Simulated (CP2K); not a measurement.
# PM6 run of CH4O2 (methanediol)

What is the vertical singlet–triplet gap of CH4O2 (methanediol) at PM6? 

Program for the calculation: CP2K 2026.2.

5 further runs of the same task are left out: 4 that didn't finish, 1 set aside as unsound or not needed.

**1. The molecule**

The species is CH4O2 (7 atoms), meant as a singlet with charge 0. As SMILES, `OCO`. The coordinates come from a PBE0-D4/def2-TZVP relaxation. This is a higher conformer, about 15 kJ/mol above the lowest found by a separate search.

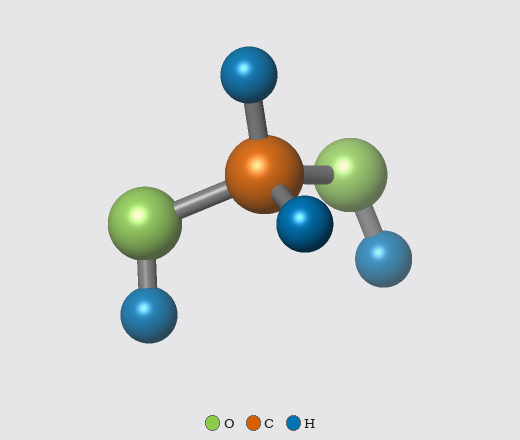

Viewed from a chosen angle; oxygen green, carbon orange, hydrogen blue.

**2. The energy at PM6**

calc.inp

```
&GLOBAL
 PROJECT_NAME calc
 RUN_TYPE ENERGY
 PRINT_LEVEL MEDIUM
&END
&FORCE_EVAL
 METHOD QUICKSTEP
 &DFT
  &QS
   METHOD PM6
   EPS_DEFAULT 1.0E-10
   &SE
    &COULOMB
     CUTOFF [angstrom] 50
     RC_RANGE [angstrom] 0
    &END
    &EXCHANGE
     CUTOFF [angstrom] 50
     RC_RANGE [angstrom] 0
    &END
   &END
  &END
  ! isolated system
  &POISSON
   PERIODIC NONE
   POISSON_SOLVER ANALYTIC
  &END
  ! self-consistent field
  &SCF
   SCF_GUESS ATOMIC
   EPS_SCF 1.0E-06
   MAX_SCF 100
   &DIAGONALIZATION
    ALGORITHM STANDARD
   &END
   &MIXING
    METHOD DIRECT_P_MIXING
    ALPHA 0.4
   &END
  &END
  ! extra output
  &PRINT
   &MOMENTS
    PERIODIC F
    REFERENCE COM
    MAX_MOMENT 1
   &END
   &MO ON
    ENERGIES T
    OCCUPATION_NUMBERS T
    NDIGITS 6
    &EACH
     QS_SCF 0
    &END
    ADD_LAST NUMERIC
   &END
   &HIRSHFELD OFF
   &END
  &END
 &END
 ! structure
 &SUBSYS
  &CELL
   ABC 12.6 11.7 12.4
   PERIODIC NONE
  &END
  &COORD
   O      4.978740     5.084170     5.937950
   C      6.101580     5.789410     6.378000
   O      7.281770     5.041800     6.373110
   H      4.988330     5.032500     4.978930
   H      6.228160     6.715270     5.798400
   H      5.909040     6.038680     7.421070
   H      7.621260     4.984730     5.476470
  &END
 &END
&END
```

Launch:

```console
$ OMP_NUM_THREADS=1 cp2k.psmp -i calc.inp > calc.out 2>&1
```

Log:

```text
CP2K| version string:                                       CP2K version 2026.2
[...]
 GLOBAL| Method name                                                        CP2K
[...]
 GLOBAL| Run type                                                         ENERGY
[...]
                             - Atoms:                                          7
[...]
                             - Spherical basis functions:                     16
[...]
 Number of electrons:                                                         20
[...]
     1 P_Mix/Diag. 0.40E+00    0.0     0.75893209       -23.2786505403 -2.33E+01
[...]
    16 DIIS/Diag.  0.29E-06    0.0     0.00000064       -27.9326107422 -5.64E-11
  *** SCF run converged in    16 steps ***
  Core-core repulsion energy [eV]:                           1098.82405651657518
  Core Hamiltonian energy [eV]:                             -1277.03858901404328
  Two-electron integral energy [eV]:                        -1163.74092104647980
  Electronic energy [eV]:                                   -1858.90904953728318
  Total energy [eV]:                                         -760.08499302070800
  Atomic reference energy [eV]:                               756.05720966615911
  Heat of formation [kcal/mol]:                               -92.88289806319639
[...]
 SE_DIPOLE| Moment [Debye]         -0.48519200      -1.78190651       2.39069916
 SE_DIPOLE| Derivative [a.u.]       0.00000000       0.00000000       0.00000000
 ENERGY| Total FORCE_EVAL ( QS ) energy [hartree]            -27.932610742160897
[...]
```

Run time: 0.26 s. Hardware: 1 thread of Arm Neoverse V1, shared host.

**3. The triplet, same level**

calc.inp

```
&GLOBAL
   PROJECT calc
   RUN_TYPE ENERGY
   PRINT_LEVEL MEDIUM
&END GLOBAL

&FORCE_EVAL
   METHOD QUICKSTEP
   &DFT
      CHARGE 0
      MULTIPLICITY 3
      UKS T
      &QS
         METHOD PM6
         EPS_DEFAULT 1.0E-10
         &SE
            &COULOMB
               CUTOFF [angstrom] 50
               RC_RANGE [angstrom] 0
            &END COULOMB
            &EXCHANGE
               CUTOFF [angstrom] 50
               RC_RANGE [angstrom] 0
            &END EXCHANGE
         &END SE
      &END QS
      &POISSON
         PERIODIC NONE
         POISSON_SOLVER ANALYTIC
      &END POISSON
      &SCF
         SCF_GUESS ATOMIC
         EPS_SCF 1.0E-06
         MAX_SCF 100
         &DIAGONALIZATION
            ALGORITHM STANDARD
         &END DIAGONALIZATION
         &MIXING
            METHOD DIRECT_P_MIXING
            ALPHA 0.4
         &END MIXING
      &END SCF
      &PRINT
         &MOMENTS
            PERIODIC F
            REFERENCE COM
            MAX_MOMENT 1
         &END MOMENTS
         &MO ON
            ENERGIES T
            OCCUPATION_NUMBERS T
            NDIGITS 6
            &EACH
               QS_SCF 0
            &END EACH
            ADD_LAST NUMERIC
         &END MO
         &HIRSHFELD OFF
         &END HIRSHFELD
      &END PRINT
   &END DFT
   &SUBSYS
      &CELL
         ABC [angstrom] 12.6 11.7 12.4
         PERIODIC NONE
      &END CELL
      &COORD
         O      4.978740     5.084170     5.937950
         C      6.101580     5.789410     6.378000
         O      7.281770     5.041800     6.373110
         H      4.988330     5.032500     4.978930
         H      6.228160     6.715270     5.798400
         H      5.909040     6.038680     7.421070
         H      7.621260     4.984730     5.476470
      &END COORD
   &END SUBSYS
&END FORCE_EVAL
```

Launch:

```console
$ OMP_NUM_THREADS=1 cp2k.psmp -i calc.inp > calc.out 2>&1
```

Log:

```text
CP2K| version string:                                       CP2K version 2026.2
[...]
 GLOBAL| Method name                                                        CP2K
[...]
 GLOBAL| Run type                                                         ENERGY
[...]
                             - Atoms:                                          7
[...]
                             - Spherical basis functions:                     16
[...]
 Number of electrons:                                                         11
[...]
     1 P_Mix/Diag. 0.40E+00    0.0     0.40714451       -23.2786505403 -2.33E+01
[...]
    37 DIIS/Diag.  0.17E-06    0.0     0.00000098       -27.7367614182 -4.03E-12
  *** SCF run converged in    37 steps ***
  Core-core repulsion energy [eV]:                           1098.82405651657518
  Core Hamiltonian energy [eV]:                             -1260.60462923767909
  Two-electron integral energy [eV]:                        -1185.95017833354450
  Electronic energy [eV]:                                   -1853.57971840445134
  Total energy [eV]:                                         -754.75566188787616
  Atomic reference energy [eV]:                               756.05720966615911
  Heat of formation [kcal/mol]:                                30.01440717463083
[...]
 SE_DIPOLE| Moment [Debye]         -0.47680404      -1.93083746       2.34106631
 SE_DIPOLE| Derivative [a.u.]       0.00000000       0.00000000       0.00000000
 ENERGY| Total FORCE_EVAL ( QS ) energy [hartree]            -27.736761418182184
[...]
```

Wall time 0.32 s (1 thread of Arm Neoverse V1, shared host).

**4. Summary of results**

At PM6:

| quantity | value |
| --- | --- |
| singlet: total energy | -27.93261 Eh |
| singlet: dipole moment | 3.02 D |
| singlet: HOMO energy | -11.29 eV |
| singlet: heat of formation | -92.9 kcal/mol |
| triplet: total energy | -27.73676 Eh |
| triplet: dipole moment | 3.07 D |
| triplet: HOMO energy (highest over α and β) | -6.05 eV |
| triplet: heat of formation | 30.0 kcal/mol |
| vertical energy of the triplet above the singlet | 5.329 eV |

**Reading.** At this shape the triplet lies 5.33 eV (514 kJ/mol) above the singlet.
